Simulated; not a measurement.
# Simulated STM of Rh(111)-c(4x2)-Bi surface alloy, part 2 of 3

What would an STM show on Rh(111)-c(4x2)-Bi surface alloy at several biases?

Plane-wave DFT, LDA, built-in PAW (the session's first sound run).

So far, work function, upper face (eV): step 2 (relaxing the slab) 4.62.

## Step 3: Band densities for the images

This step: plane-wave DFT, LDA, built-in PAW; Tersoff-Hamann images.

In the Tersoff-Hamann model the current follows the density of the states between the Fermi level and the bias, at the tip's place. That density is a faint tail, so the mesh is dense, empty bands are added and converged tightly, and narrow windows give the spectrum.

input.yaml

```yaml
crystal:
  lattice:
    - [5.374011537, 0.0, 0.0]
    - [0.0, 4.6540305113, 0.0]
    - [0.0, 0.0, 23.9777930688]
  atoms:
    - { symbol: Rh, position: [0.0, 0.0, 0.3544946766] }
    - { symbol: Rh, position: [0.25, 0.5, 0.3544946766] }
    - { symbol: Rh, position: [0.5, 0.0, 0.3544946766] }
    - { symbol: Rh, position: [0.75, 0.5, 0.3544946766] }
    - { symbol: Rh, position: [0.0, 0.66666667, 0.4459931317] }
    - { symbol: Rh, position: [0.25, 0.16666667, 0.4459931317] }
    - { symbol: Rh, position: [0.5, 0.66666667, 0.4459931317] }
    - { symbol: Rh, position: [0.75, 0.16666667, 0.4459931317] }
    - { symbol: Rh, position: [-0.0017335505, 0.3318351779, 0.534047006] }
    - { symbol: Rh, position: [0.25, 0.8347986802, 0.5337309264] }
    - { symbol: Rh, position: [0.5017335505, 0.3318351779, 0.534047006] }
    - { symbol: Rh, position: [0.75, 0.8293925204, 0.5350503928] }
    - { symbol: Rh, position: [0.0091207282, 0.0016048844, 0.6226993325] }
    - { symbol: Rh, position: [0.25, 0.5060869332, 0.6233084046] }
    - { symbol: Rh, position: [0.4908792718, 0.0016048844, 0.6226993325] }
    - { symbol: Bi, position: [0.75, 0.503055588, 0.6491646556] }
kpoints:
  mp_grid: { grid: [12, 14, 1] }
hamiltonian:
  xc: lda
scf:
  occupations: { method: fermi_dirac, width: 0.05 }
  convergence: { dr2_threshold: 1.0e-09 }
  n_extra_bands: 31
efield:
  axis: 3
  dipole_correction: true
  ramp_position: 0.97
  ramp_width: 0.06
output:
  band_densities:
    - { e_range: [-0.05, 0] }
    - { e_range: [-0.4, 0] }
    - { e_range: [-1.2, 0] }
    - { e_range: [0, 0.05] }
    - { e_range: [0, 0.4] }
    - { e_range: [0, 1.2] }
    - { e_range: [-2.0, -1.8] }
    - { e_range: [-1.8, -1.6] }
    - { e_range: [-1.6, -1.4] }
    - { e_range: [-1.4, -1.2] }
    - { e_range: [-1.2, -1.0] }
    - { e_range: [-1.0, -0.8] }
    - { e_range: [-0.8, -0.6] }
    - { e_range: [-0.6, -0.4] }
    - { e_range: [-0.4, -0.2] }
    - { e_range: [-0.2, 0.0] }
    - { e_range: [0.0, 0.2] }
    - { e_range: [0.2, 0.4] }
    - { e_range: [0.4, 0.6] }
    - { e_range: [0.6, 0.8] }
    - { e_range: [0.8, 1.0] }
    - { e_range: [1.0, 1.2] }
    - { e_range: [1.2, 1.4] }
    - { e_range: [1.4, 1.6] }
    - { e_range: [1.6, 1.8] }
    - { e_range: [1.8, 2.0] }
  band_residual_tolerance: 0.0001
  dos: { projected: true, e_range: [-5, 4] }
  write_potential: true
  write_density: true
  volumetric_format: npy
```

Run with:

```sh
$ dft run input.yaml --threads 4 --pin off --max-ram 6144MiB --backend cpu --events-out ev --progress --plain --runs-dir out
```

Numbers of over 12 decimals in the logs are rounded to 6 here.

Output:

```text
[...]
Crystal: 16 atoms, lattice volume = 599.704 Å³
Basis set: ecut = 420 eV, 11667 PW (Γ)
Bands: 166, of which v1, the nominal top of the filled ones, is band 135 counted from 1 (134 counted from 0)
Symmetry: 2 space group operations
[...]
k-points: 56 of 168 (time reversal used)
[...]
SCF iter   1: F=—  HF=-106259.215143 eV  |F-HF|=—  |Δ(HF+E_count)|=         —  Δρ=1.56e-2  dr2=1.63e1  ethr=1.77e-3  p=0.184 e·Å  D=5.54e-2 V/Å  ΔV_dip=-1.33 eV  dr2_dipole=6.90e0  V_vac-E_F(+/−)=4.02/5.35 eV  ⟨swp⟩=8.8  Hψ=44560  notcnv=0  defer=337
[...]
SCF iter  12: F=-106258.960432 eV  HF=-106258.960432 eV  |F-HF|=1.02e-10  |Δ(HF+E_count)|=   1.59e-8  Δρ=1.86e-7  dr2=3.36e-10  ethr=1.00e-12  p=0.128 e·Å  D=3.85e-2 V/Å  ΔV_dip=-0.92 eV  dr2_dipole=2.65e-11  V_vac-E_F(+/−)=4.61/5.53 eV  ⟨swp⟩=22.4  Hψ=38872  notcnv=0
SCF 1 converged in 12 iterations: F = -106258.960432 eV  dr2 = 3.36e-10
[...]
NSCF: frozen V_eff on 14 k-points
efield: sawtooth ramp at fractional position 0.9700 (kept from the solve that this one continues, or follows in the run), width 0.0600; the density the first Hamiltonian is built on has a dipole p = 0.128 e·Å; the dipole correction subtracts the counter field D = 3.85e-2 V/Å, which shifts the + side's vacuum level by -0.92 eV against the − side's; the planar-averaged density in the ramp window peaks in size at 1.4e-6 e/Å³
WARN: The input density's exchange-correlation potential varies sharply where the density is thin. Do not read a vacuum level from v_tot or v_xc, or from such a field of the output density. On a cell that repeats whose density bears no net charge and no dipole along the vacuum's axis use v_es (v_loc + v_h of the components); under efield.dipole_correction with no amplitude use v_es + v_field, which holds any external [...]
SCF converged after 12 iterations
Free energy (F): -106258.960432 eV
[...]
Internal energy: -106258.759208 eV  (E = F + TS)
E sigma→0 (E₀):  -106258.859820 eV
Entropy (-TS):   -0.201223 eV (-12.576 meV/atom)
Fermi energy:    5.099799 eV
Dipole field:    D = 0.038503 V/Å  (p = 0.127606 e·Å, saw-weighted, corrected)
Work function:   Φ+ = 4.6082 eV   Φ− = 5.5314 eV
[...]
--- Band table (eV; the first three rows and the last of 56) ---
  k-point 0: bands = [... 131 lower, 4.9068, 5.0448, 5.2367, 5.3181, 5.3985, 5.5301, 5.5854, 5.6552, ... 27 higher]
  k-point 1: bands = [... 131 lower, 4.9043, 5.0079, 5.1585, 5.2436, 5.3872, 5.3926, 5.5652, 5.6195, ... 27 higher]
  k-point 2: bands = [... 131 lower, 4.9042, 4.9137, 5.1698, 5.2608, 5.3505, 5.4017, 5.4795, 5.4872, ... 27 higher]
  k-point 55: bands = [... 131 lower, 4.8505, 4.9402, 5.0498, 5.1251, 5.1675, 5.2294, 5.3397, 5.3414, ... 27 higher]
--- Band densities, each state counted as filled ---
  window                                       electrons  max residual (eV)  cut levels
  e_range: [-0.05, 0]                           1.214286             3.6e-6           0
  e_range: [-0.4, 0]                            8.797619             3.6e-6           0
  e_range: [-1.2, 0]                           27.523810             3.6e-6           0
  e_range: [0, 0.05]                            0.833333             5.1e-6           0
  e_range: [0, 0.4]                            10.630952             4.2e-5           0
  e_range: [0, 1.2]                            23.392857             4.9e-5           0
  e_range: [-2, -1.8]                           4.059524             1.7e-6           0
  e_range: [-1.8, -1.6]                         4.238095             2.2e-6           0
  e_range: [-1.6, -1.4]                         5.047619             1.8e-6           0
  e_range: [-1.4, -1.2]                         4.702381             2.1e-6           0
  e_range: [-1.2, -1]                           4.107143             2.1e-6           0
  e_range: [-1, -0.8]                           5.238095             1.9e-6           0
  e_range: [-0.8, -0.6]                         4.761905             2.0e-6           0
  e_range: [-0.6, -0.4]                         4.619048             2.1e-6           0
  e_range: [-0.4, -0.2]                         4.000000             2.2e-6           0
  e_range: [-0.2, 0]                            4.797619             3.6e-6           0
  e_range: [0, 0.2]                             5.654762             4.2e-5           0
  e_range: [0.2, 0.4]                           4.976190             4.1e-5           0
  e_range: [0.4, 0.6]                           4.976190             4.9e-5           0
  e_range: [0.6, 0.8]                           4.630952             3.5e-5           0
  e_range: [0.8, 1]                             1.761905             3.4e-5           0
  e_range: [1, 1.2]                             1.392857             2.9e-5           0
  e_range: [1.2, 1.4]                           0.964286             3.2e-5           0
  e_range: [1.4, 1.6]                           1.523810             3.4e-5           0
  e_range: [1.6, 1.8]                           0.940476             2.4e-5           0
  e_range: [1.8, 2]                             0.666667             3.3e-5           0
```

The job ended after 4.9 min (4 threads of Arm Neoverse V2, shared host; peak memory 4.3 GiB).

Reading the cycles: dr2 is the Hartree energy of the density residual (eV), the measure of convergence; HF is the Harris–Foulkes estimate of the energy, which meets the free energy F at convergence.

This step gave:

- energy at zero smearing: -106258.8598 eV
- work function, upper face: 4.608 eV
- work function, lower face: 5.531 eV
- dipole along the normal: 0.1276 e·Å
- decay constant at -0.05 V: 1.211 Å⁻¹
- decay constant at -0.4 V: 1.219 Å⁻¹
- decay constant at -1.2 V: 1.256 Å⁻¹
- decay constant at +0.05 V: 1.211 Å⁻¹
- decay constant at +0.4 V: 1.207 Å⁻¹
- decay constant at +1.2 V: 1.086 Å⁻¹
- step between the vacuum levels: -0.9232 eV

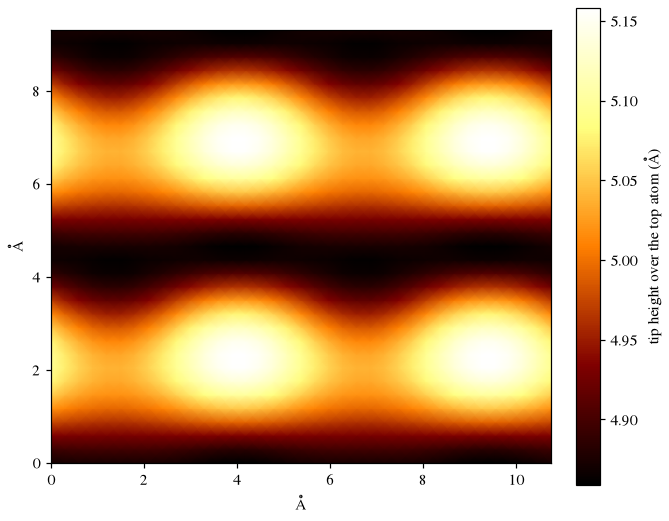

Tip height over the top atom over a1 and a2. Constant current at the density 7.523e-08 e/Å^3, sample bias +0.05 V. The cell is repeated, with its origin at the lower left corner.

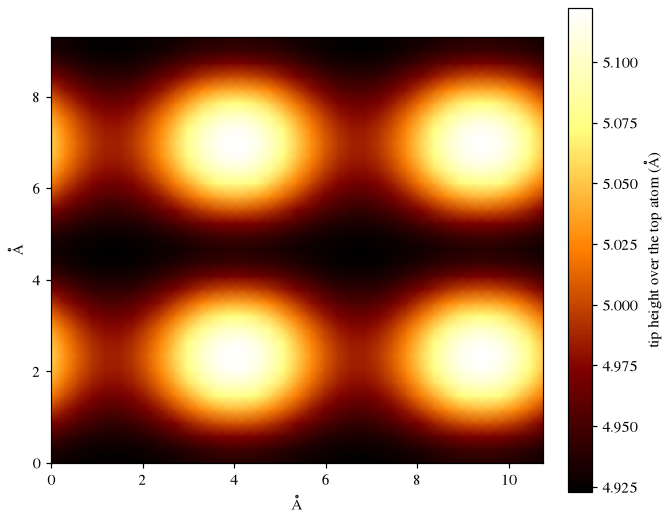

Tip height over the top atom over a1 and a2. Constant current at the density 4.670e-06 e/Å^3, sample bias +1.2 V. The cell is repeated, with its origin at the lower left corner.

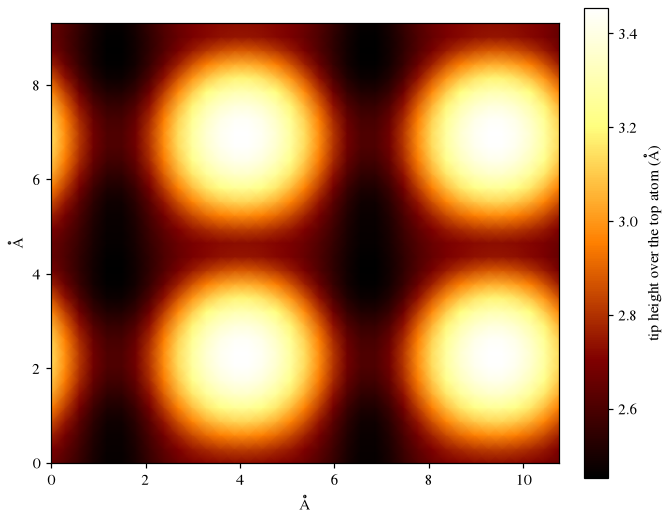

Tip height over the top atom over a1 and a2. Constant current at the density 1.604e-05 e/Å^3, sample bias -0.05 V. The cell is repeated, with its origin at the lower left corner.

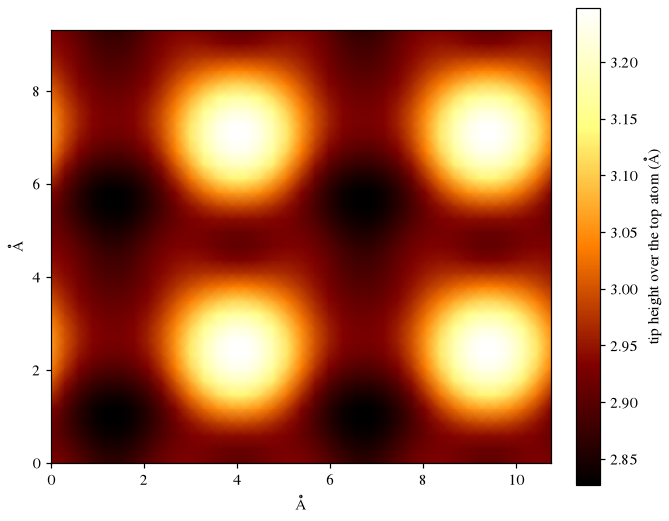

Tip height over the top atom over a1 and a2. Constant current at the density 1.780e-04 e/Å^3, sample bias -1.2 V. The cell is repeated, with its origin at the lower left corner.

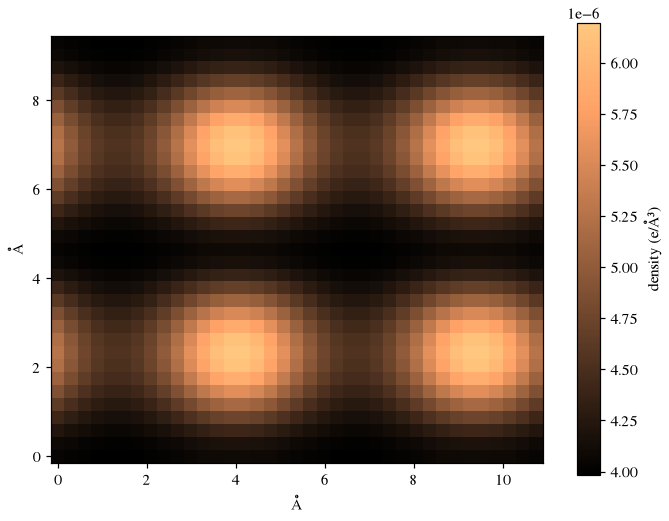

Density over a1 and a2. Constant height 5 Å over the top atom, sample bias +1.2 V. The cell is repeated, with its origin at the lower left corner.

Local density of states 4 A over the top atom against energy, zero at the Fermi level; values in e/(Å³ eV):

```csv
energy (eV),mean over the cell,over Bi (atom 16),over Rh (atom 13)
-1.90,6.5e-6,9.6e-6,5.1e-6
-1.70,7.4e-6,8.8e-6,6.8e-6
-1.50,6.3e-6,7.2e-6,5.6e-6
-1.30,8.8e-6,1.0e-5,7.8e-6
-1.10,8.1e-6,1.2e-5,7.7e-6
-0.90,1.0e-5,1.3e-5,9.5e-6
-0.70,9.8e-6,1.1e-5,9.3e-6
-0.50,1.3e-5,2.5e-5,9.3e-6
-0.30,1.1e-5,1.5e-5,1.0e-5
-0.10,2.1e-5,4.0e-5,1.7e-5
-0.03,2.9e-5,7.5e-5,1.8e-5
0.03,1.7e-5,3.1e-5,1.2e-5
0.10,2.4e-5,5.0e-5,1.6e-5
0.30,1.4e-5,2.6e-5,1.1e-5
0.50,2.0e-5,3.5e-5,1.5e-5
0.70,3.7e-5,5.8e-5,3.1e-5
0.90,4.1e-5,7.0e-5,3.4e-5
1.10,6.9e-5,9.9e-5,5.5e-5
1.30,6.2e-5,1.3e-4,4.5e-5
1.50,1.1e-4,2.5e-4,7.7e-5
1.70,4.7e-5,9.9e-5,3.6e-5
1.90,5.8e-5,9.8e-5,5.6e-5
```

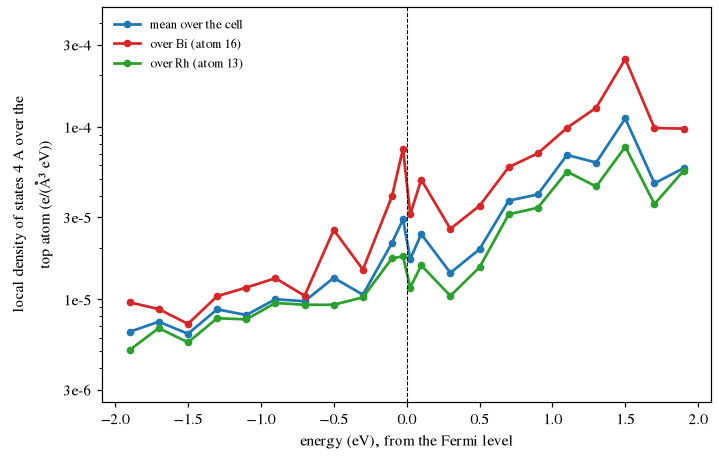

Local density of states 4 A over the top atom against energy.

States from -1.2 to 0 eV. The planar mean of the window's density by height over the top atom:

```csv
height over the top atom (Å),planar mean of the window's density (e/Å³)
1.50,0.00586
1.75,0.00343
2.00,0.00196
2.25,0.00109
2.50,6.0e-4
2.75,3.3e-4
3.00,1.8e-4
3.25,9.6e-5
3.50,5.1e-5
3.75,2.7e-5
4.00,1.5e-5
4.25,7.8e-6
4.50,4.2e-6
4.75,2.2e-6
5.00,1.2e-6
5.25,6.3e-7
5.50,3.4e-7
5.75,1.8e-7
6.00,9.7e-8
6.25,5.2e-8
6.50,2.8e-8
6.75,1.5e-8
```

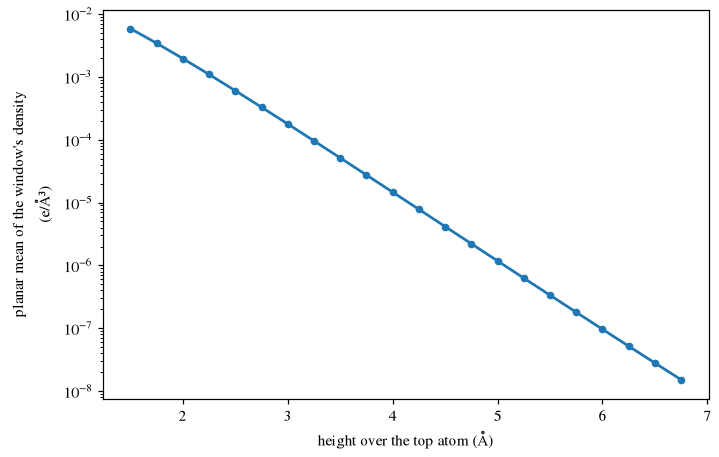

Planar mean of the window's density, plotted against height over the top atom.

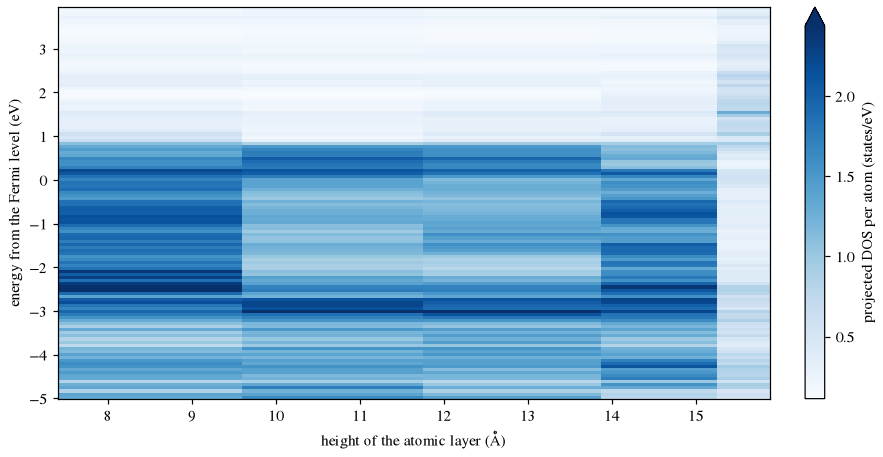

Projected DOS per atom over height of the atomic layer and energy from the Fermi level. Layers: Rh4 Rh4 Rh4 Rh3 Bi from below.

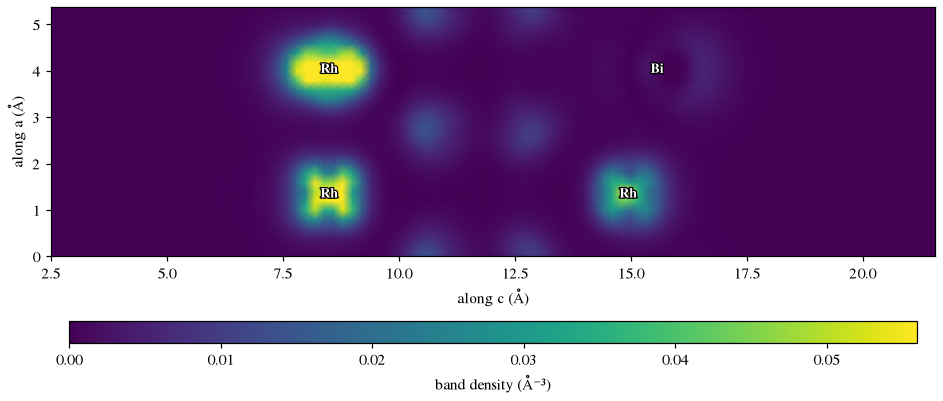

Band density in the ca plane at fractional y = 0.500, with atoms of Rh and Bi within 0.2 Å of it. The far vacuum is left out of the map.

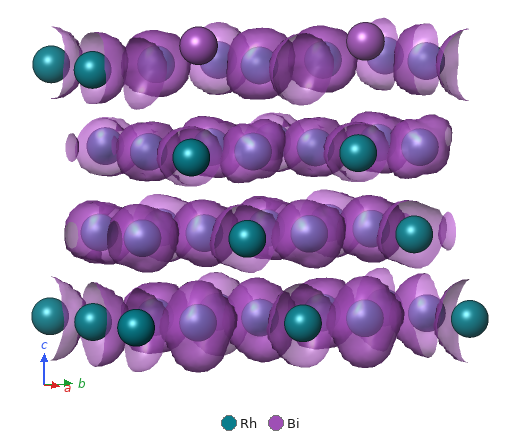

Surface of band density = 0.0076 Å⁻³, which holds about 70 % of the integral of its size. 1×2×1 cells are drawn.

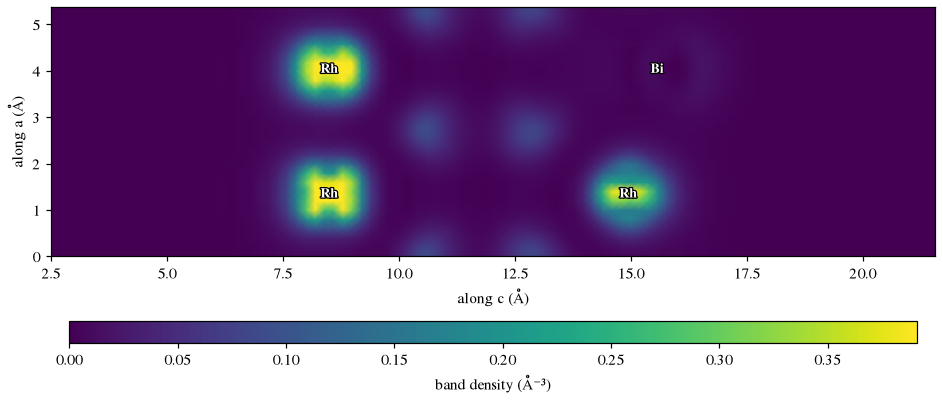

Band density in the ca plane at fractional y = 0.500, with atoms of Rh and Bi within 0.2 Å of it. The far vacuum is left out of the map.

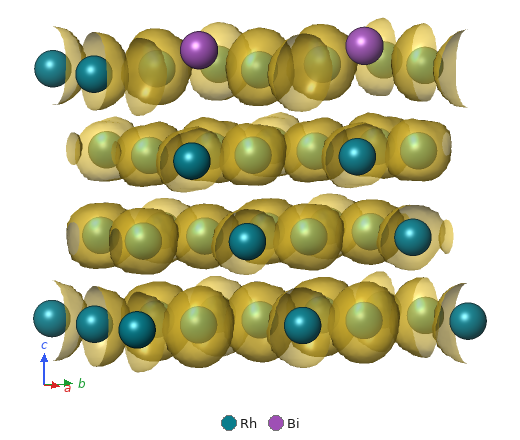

Surface of band density = 0.051 Å⁻³, which holds about 70 % of the integral of its size. 1×2×1 cells are drawn.

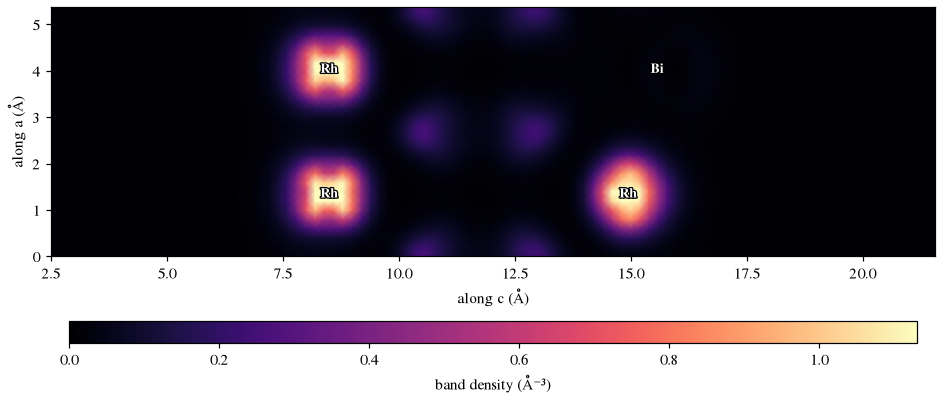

Band density in the ca plane at fractional y = 0.500, with atoms of Rh and Bi within 0.2 Å of it. The far vacuum is left out of the map.

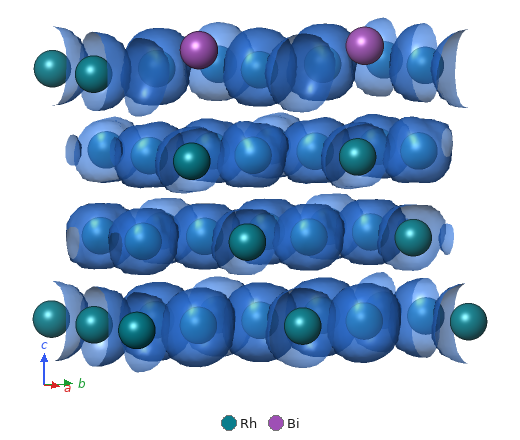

Surface of band density = 0.14 Å⁻³, which holds about 70 % of the integral of its size. 1×2×1 cells are drawn.

By hand: a state at energy E under a flat barrier decays with κ = 0.512 √(barrier in eV) Å⁻¹. For the window at +0.05 V the mean barrier is 4.61 − (+0.03) = 4.58 eV, so κ = 1.10 Å⁻¹ for states at the zone centre; the fit gives 1.21 Å⁻¹. It is larger, as for states with momentum along the surface, which decay faster.

Over the biases and setpoints the corrugation runs from 0.20 to 1.0 Å.

(Continued in part 3 of 3.)

[Logs are printed without paths, hosts, clocks, repeated set-up lines and the standing remarks that a program may print on its own settings, such as how far it seeks lower states.]

[Hosts, paths, dates, database ids (printed as entryN), source tags and the programs' standing remarks are cut or masked in the printed files.]
